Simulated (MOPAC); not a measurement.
SiHCl$_{2}$: energy and gradient calculation

SiHCl$_{2}$, multiplicity 2, SMILES Cl[SiH]Cl, computed with PM6, unrestricted (MOPAC 23.2.5).

The geometry comes from this level: PBE0-D4/def2-TZVP.

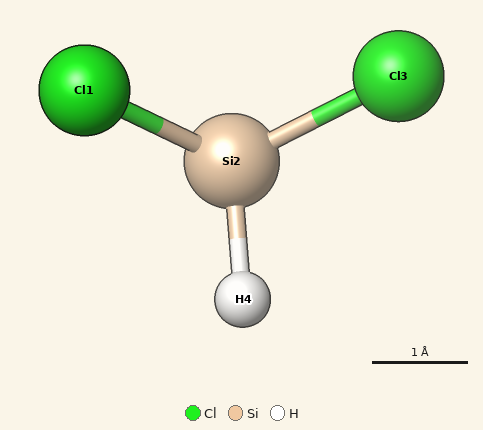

**Figure 1.** The structure as given in the input (ball-and-stick view, seen at a tilt; atoms are numbered from 1 in the order of the input).

**Input file (input.mop)**
```
PM6 1SCF GRADIENTS DOUBLET DISP UHF AUX(PRECISION=6) T=10M THREADS=1
Cl2HSi, PM6

Cl    -1.646600 1     0.177800 1     0.889400 1
Si     0.187600 1    -0.414200 1     0.200000 1
Cl     0.250900 1    -0.281300 1    -1.841700 1
H      1.208200 1     0.517700 1     0.752400 1
```

Command:
```bash
mopac input.mop
```

**The program's output**
```
MOPAC v23.2.5
PM6 CALCULATION RESULTS

 *  PM6        - The PM6 Hamiltonian to be used
 *  DOUBLET    - SPIN STATE DEFINED AS A DOUBLET
 *  UHF        - UNRESTRICTED HARTREE-FOCK CALCULATION
 *  1SCF       - DO 1 SCF AND THEN STOP
 *  THREADS=1  - MULTI-THREADING NOT USED
 *  AUX        - OUTPUT AUXILIARY INFORMATION
 *  GRADIENTS  - ALL GRADIENTS TO BE PRINTED
 *  DISP       - PRINT DISPERSION AND HYDROGEN BOND ENERGIES
PM6 1SCF GRADIENTS DOUBLET DISP UHF AUX(PRECISION=6) T=10M THREADS=1
 Cl2HSi, PM6

   ATOM   CHEMICAL          X               Y               Z
  NUMBER   SYMBOL      (ANGSTROMS)     (ANGSTROMS)     (ANGSTROMS)

     1      Cl         -1.64660000  *   0.17780000  *   0.88940000  *
     2      Si          0.18760000  *  -0.41420000  *   0.20000000  *
     3      Cl          0.25090000  *  -0.28130000  *  -1.84170000  *
     4       H          1.20820000  *   0.51770000  *   0.75240000  *

          CARTESIAN COORDINATES

    NO.       ATOM           X           Y           Z

     1        Cl         -1.6466      0.1778      0.8894
     2        Si          0.1876     -0.4142      0.2000
     3        Cl          0.2509     -0.2813     -1.8417
     4         H          1.2082      0.5177      0.7524

           Empirical Formula: H Cl2 Si  =     4 atoms

      MOLECULAR POINT GROUP   :   Cs

 DOUBLET STATE CALCULATION

          UHF CALCULATION, NO. OF ALPHA ELECTRONS =   10
                           NO. OF BETA  ELECTRONS =    9

 -------------------------------------------------------------------------------
 PM6 1SCF GRADIENTS DOUBLET DISP UHF AUX(PRECISION=6) T=10M THREADS=1
 Cl2HSi, PM6

     1SCF WAS SPECIFIED, SO BFGS WAS NOT USED
     SCF FIELD WAS ACHIEVED

                              PM6 CALCULATION

          FINAL HEAT OF FORMATION =        -31.27632 KCAL/MOL =    -130.86010 KJ/MOL

          TOTAL ENERGY            =     -13751.56019 KCAL/MOL = ELECTRONIC ENERGY + CORE-CORE REPULSION
          ENERGY OF ATOMS         =      13720.28387 KCAL/MOL
                              SUM =        -31.27632 KCAL/MOL
          DISPERSION ENERGY       =          0.00000 KCAL/MOL
                              SUM =        -31.27632 KCAL/MOL = FINAL HEAT OF FORMATION

          TOTAL ENERGY            =       -596.32409 EV
          ELECTRONIC ENERGY       =      -1172.92638 EV
          CORE-CORE REPULSION     =        576.60229 EV
          COSMO AREA              =        113.03 SQUARE ANGSTROMS
          COSMO VOLUME            =        102.12 CUBIC ANGSTROMS

          GRADIENT NORM           =         22.88245          =       11.44122 PER ATOM
          IONIZATION POTENTIAL    =          7.756422 EV
          ALPHA SOMO LUMO (EV)    =         -7.756 -1.191
          BETA  SOMO LUMO (EV)    =        -11.440 -1.817
          NO. OF ALPHA ELECTRONS  =         10
          NO. OF BETA  ELECTRONS  =          9
          MOLECULAR WEIGHT        =         99.9994         POINT GROUP:  Cs

          MOLECULAR DIMENSIONS (Angstroms)

            Atom       Atom       Distance
           Cl     3   Cl     1     3.35711
            H     4   Cl     1     2.33808
           Cl     1   Si     2     0.62830

          SCF CALCULATIONS        =          1

          WALL-CLOCK TIME         =      0.023 SECONDS
          COMPUTATION TIME        =      0.019 SECONDS

          LARGEST ATOMIC GRADIENTS

          Atom     Label                     Cartesian Gradients           Cartesian Coordinates       |Gradient|
                                           X          Y          Z        X          Y          Z

             2      Si                   0.010    -17.537      2.967    0.18760   -0.41420    0.20000     17.786
             4       H                   0.831      8.382     -0.834    1.20820    0.51770    0.75240      8.465
             1      Cl                   3.392      3.652     -6.558   -1.64660    0.17780    0.88940      8.237
             3      Cl                  -4.233      5.503      4.425    0.25090   -0.28130   -1.84170      8.233

       FINAL  POINT  AND  DERIVATIVES

   PARAMETER     ATOM    TYPE            VALUE        GRADIENT
      1          1 Cl    CARTESIAN X    -1.646600      3.391784  KCAL/ANGSTROM
      2          1 Cl    CARTESIAN Y     0.177800      3.651513  KCAL/ANGSTROM
      3          1 Cl    CARTESIAN Z     0.889400     -6.558080  KCAL/ANGSTROM
      4          2 Si    CARTESIAN X     0.187600      0.009653  KCAL/ANGSTROM
      5          2 Si    CARTESIAN Y    -0.414200    -17.536566  KCAL/ANGSTROM
      6          2 Si    CARTESIAN Z     0.200000      2.966681  KCAL/ANGSTROM
      7          3 Cl    CARTESIAN X     0.250900     -4.232832  KCAL/ANGSTROM
      8          3 Cl    CARTESIAN Y    -0.281300      5.502578  KCAL/ANGSTROM
      9          3 Cl    CARTESIAN Z    -1.841700      4.424988  KCAL/ANGSTROM
     10          4  H    CARTESIAN X     1.208200      0.831394  KCAL/ANGSTROM
     11          4  H    CARTESIAN Y     0.517700      8.382475  KCAL/ANGSTROM
     12          4  H    CARTESIAN Z     0.752400     -0.833590  KCAL/ANGSTROM

   ATOM   CHEMICAL          X               Y               Z
  NUMBER   SYMBOL      (ANGSTROMS)     (ANGSTROMS)     (ANGSTROMS)

     1      Cl         -1.64660000  *   0.17780000  *   0.88940000  *
     2      Si          0.18760000  *  -0.41420000  *   0.20000000  *
     3      Cl          0.25090000  *  -0.28130000  *  -1.84170000  *
     4       H          1.20820000  *   0.51770000  *   0.75240000  *

                             CARTESIAN COORDINATES

   1   Cl       -1.646600000     0.177800000     0.889400000
   2   Si        0.187600000    -0.414200000     0.200000000
   3   Cl        0.250900000    -0.281300000    -1.841700000
   4    H        1.208200000     0.517700000     0.752400000

           Empirical Formula: H Cl2 Si  =     4 atoms

      MOLECULAR POINT GROUP   :   Cs

          ALPHA EIGENVALUES
 -26.84698 -26.55771 -18.39788 -13.88012 -13.68254 -12.62774 -11.88574 -11.68777
 -11.62772  -7.75642  -1.19117  -0.96735   0.64577   0.99614   1.05440   1.40480
   2.00940   3.52532  88.27778  88.42200  88.46579  89.16514  89.17475  89.18905
  89.25722  89.41806  89.73556  89.74743

           BETA EIGENVALUES
 -26.44495 -26.15223 -17.99911 -13.63512 -13.30439 -12.45221 -11.73751 -11.56641
 -11.44035  -1.81671  -0.68252  -0.57520   0.80889   1.14684   1.15788   1.55238
   2.13946   3.99471  88.38752  88.50777  88.56280  89.21800  89.22818  89.28792
  89.34790  89.49566  89.78246  89.79537

              NET ATOMIC CHARGES AND DIPOLE CONTRIBUTIONS

  ATOM NO.   TYPE          CHARGE      No. of ELECS.   s-Pop       p-Pop       d-Pop
    1         Cl          -0.199860        7.1999     1.99389     5.20405     0.00192
    2         Si           0.386315        3.6137     1.41194     1.57004     0.63171
    3         Cl          -0.199897        7.1999     1.99389     5.20409     0.00192
    4          H           0.013442        0.9866     0.98656
 DIPOLE           X         Y         Z       TOTAL
 POINT-CHG.     1.766    -0.636     1.334     2.303
 HYBRID        -0.403     0.310    -0.332     0.608
 SUM            1.363    -0.326     1.002     1.722

          ATOMIC ORBITAL ELECTRON POPULATIONS

     Atom    s        px        py        pz      x^2-y^2     xz        z^2       yz        xy
    1 Cl   1.99389   1.54789   1.83732   1.81884   0.00063   0.00053   0.00031   0.00008   0.00036
    2 Si   1.41194   0.51241   0.61573   0.44190   0.09255   0.14846   0.15263   0.10039   0.13768
    3 Cl   1.99389   1.86961   1.86904   1.46544   0.00003   0.00039   0.00122   0.00026   0.00002
    4  H   0.98656

                    (SZ)    =    0.500000
                    (S**2)  =    0.754449

          ATOMIC ORBITAL SPIN POPULATIONS

    Atom   Total    s     px     py     pz   x^2-y^2  xz     z^2    yz     xy
         Atomic
    1 Cl  0.0866  0.001  0.029  0.054  0.002  0.000  0.000  0.000 -0.000  0.000
    2 Si  0.7157  0.267 -0.007  0.349 -0.002  0.048 -0.002  0.009  0.030  0.025
    3 Cl  0.0866  0.001 -0.003  0.029  0.060  0.000  0.000  0.000  0.000  0.000
    4  H  0.1111  0.111

 *                    *
 * JOB ENDED NORMALLY *
 *                    *

 TOTAL JOB TIME:             0.03 SECONDS

 == MOPAC DONE ==
```

**Key numbers**

```json
{"quantity": "outcome", "value": "converged"}
{"quantity": "total energy", "value": "−21.914506 hartree"}
{"quantity": "dispersion energy", "value": "0.000000 hartree"}
{"quantity": "heat of formation", "value": "−31.28 kcal/mol"}
{"quantity": "basis functions", "value": "28"}
{"quantity": "largest force", "value": "0.771 eV/Å"}
{"quantity": "⟨S²⟩", "value": "0.754"}
{"quantity": "dipole moment", "value": "1.72 D"}
{"quantity": "hardware", "value": "1 thread of Arm Neoverse N1, 98 GiB of memory available, shared host"}
{"quantity": "peak memory", "value": "0.072 GiB"}
```

MOPAC's energies along a path are heats of formation.
